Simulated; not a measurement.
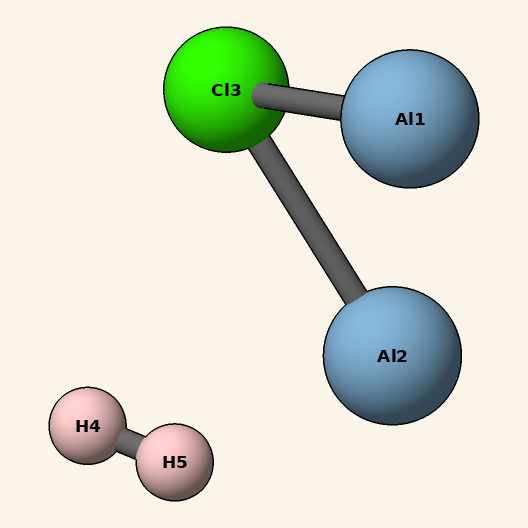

The questions are on Mulliken charges. The species is neutral and a spin doublet. Computed geometry: PBE0-D4/def2-TZVP optimisation. No frequency run is at hand to confirm it as a minimum. Properties computed with UKS PBE0-D4/def2-TZVP.

Which atom carries the highest charge (most positive or least negative)?

Al1, Al2 (0.12 e).

And the lowest?

Cl3 (−0.27 e).

Give the Mulliken charges atom by atom.

```tsv
atom	value (e)
Al1	0.12
Al2	0.12
Cl3	−0.27
H4	0.02
H5	0.01
```

Mulliken values depend strongly on the basis set and can even reverse the polarity of a bond.

The PBE0-D4/def2-TZVP run behind this (5 atoms in its input) took 3.4 min on 2 threads of Arm Neoverse V2. The host was shared with other jobs. The program was a development build.
